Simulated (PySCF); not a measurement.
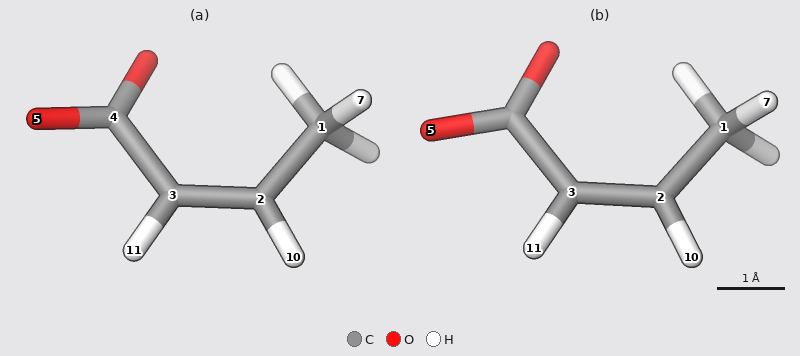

The structure of C₄H₅O₂ (charge −1) before (left) and after (right) a relaxation, at one scale.

Style: stick. Shown at a tilt.

The start comes from GFN2-xTB.

Method: PBE0-D3(BJ)/def2-SVP geometry optimisation, gas phase (PySCF). 

Question: Describe what moved and what it gained.

Answer: An O atom moves most after the best rigid fit: 0.32 Å. By element the largest moves are O 0.32 Å, H 0.11 Å, C 0.08 Å. Among the contacts that change: C–C 1.325 → 1.343 Å, C–H 1.093 → 1.106 Å, C–O 1.243 → 1.252 Å, C–C 1.548 → 1.541 Å. Bond angles that change, for instance: C–C–H 120.3° → 117.9°. Over 14 geometry steps the energy falls by 3.95 kJ/mol. Largest force component: 0.95 eV/Å at the start, 0.018 eV/Å at the end.

Limits of the set-up: the basis has no diffuse functions, which an anion needs.

Run time: the PBE0-D3(BJ)/def2-SVP geometry optimisation behind this (11 atoms in its input) took 52 s of wall time on one thread (processor not recorded).
